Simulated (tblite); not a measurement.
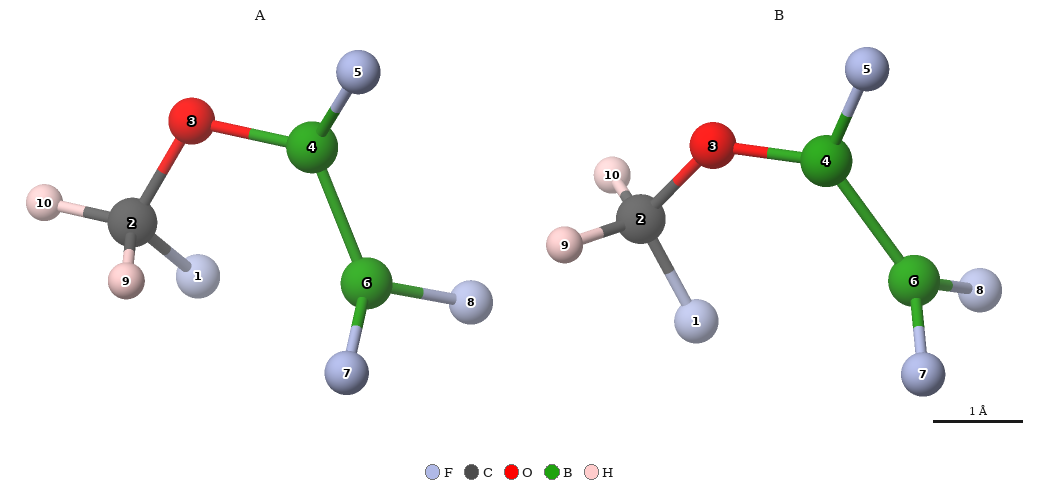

Two geometries of CH2B2F4O, drawn at one scale. One is the start of a relaxation, the other its converged end. Style: ball-and-stick. Shown at a tilt.

Level of theory: GFN2-xTB geometry optimisation, gas phase in tblite 0.8.0. 

**Which of the two is the end point?**

Structure B is the relaxed one. The atom that moves furthest after the best rigid fit is H9 (1.04 Å). Largest moves by element: H 1.04 Å, F 0.86 Å, O 0.44 Å, B 0.33 Å, C 0.13 Å. Among the contacts that change: B6–F7 1.463 → 1.319 Å, B6–F8 1.449 → 1.319 Å, O3–B4 1.471 → 1.342 Å, B4–F5 1.440 → 1.334 Å. Bond angles that change, for instance: C2–O3–B4 111.6° → 129.0°, O3–B4–B6 119.6° → 127.1°, O3–B4–F5 116.4° → 111.4°. Groups turn about C2–O3 by about 60°, O3–B4 by about 20°. After 99 geometry steps the energy has fallen by 37.2 kcal/mol. Cost: 0.46 s on 1 thread of Arm Neoverse V1, with other jobs on the host.
